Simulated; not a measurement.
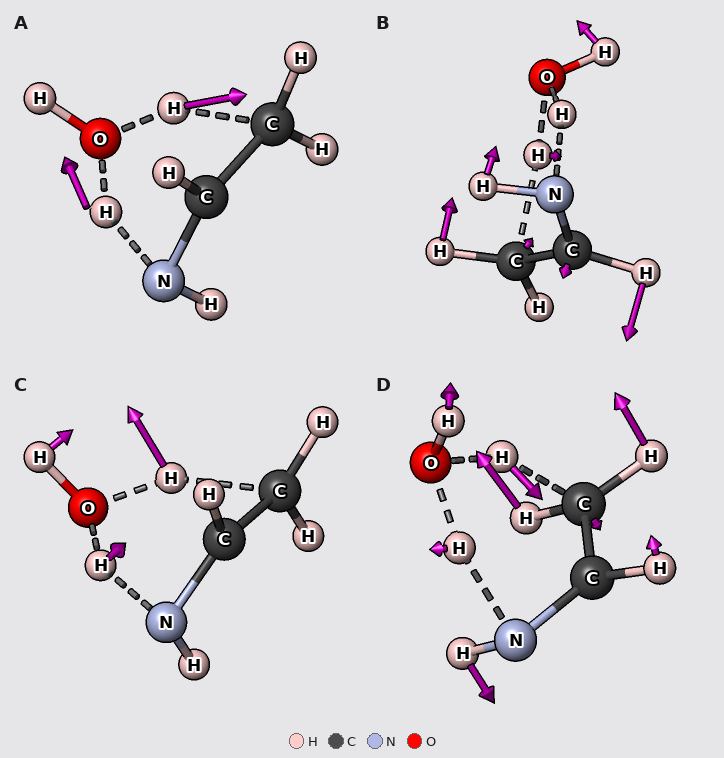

4 normal modes of one molecule or complex, as arrows. Broken sticks mark bonds that form or break. Harmonic vibrations computed with RKS PBE0-D4/def2-TZVP at a stationary point of the same level. It is a saddle point of order 1.

> Match the panels to the wavenumbers 1840i cm⁻¹, 303 cm⁻¹, 832 cm⁻¹, 1538 cm⁻¹.

A: 1840i cm⁻¹
B: 303 cm⁻¹
C: 1538 cm⁻¹
D: 832 cm⁻¹

Run time: the PBE0-D4/def2-TZVP vibrational analysis behind this (11 atoms in its input) took 85 s on 4 threads (processor not recorded). The program was a development build.
